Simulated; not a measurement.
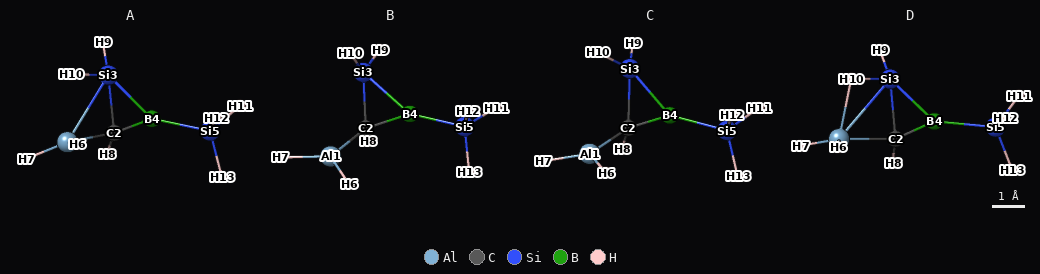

4 geometries from one relaxation of CH₈AlBSi₂ (coarse preliminary run), in shuffled order. The picture is a ball-and-stick view, seen at a tilt.

The start comes from a force field.

Level of theory: RKS PBE-D4/def2-SVP. Set-up: force threshold 0.03 eV/Å; at most 200 steps.

### Order the frames from highest to lowest energy.

B, C, A, D. They are steps 0, 4, 9, 20, at +39.1 kcal/mol, +9.99 kcal/mol, +1.92 kcal/mol relative to the last. Over 18 accepted moves (20 points after the start) the energy falls by 39.1 kcal/mol. The largest force component goes from 3 to 0.025 eV/Å. The line search rejected the trial steps at points 10, 17 of the run, counted from 0. H6 moves most after the best rigid fit: 1.56 Å. Largest moves by element: H 1.56 Å, Al 0.70 Å, Si 0.57 Å, C 0.52 Å, B 0.31 Å. Some distances before and after: Al1–H10 3.365 → 1.995 Å, Al1–Si3 3.179 → 2.604 Å, C2–B4 1.626 → 1.474 Å, C2–Si3 1.791 → 1.939 Å. Bond angles that change, for instance: Al1–C2–Si3 114.1° → 81.9°, Si3–C2–H8 113.5° → 140.9°, B4–Si3–H9 107.2° → 133.9°.

A run of the calculation behind this (13 atoms in its input) took 36 s (wall time) on 4 threads of Arm Neoverse V1. Launch command: `dft run in.yaml --threads 4 --pin off --events-out ev --progress --plain --max-ram 10444MiB`. The host was shared with other jobs. The program was a development build.
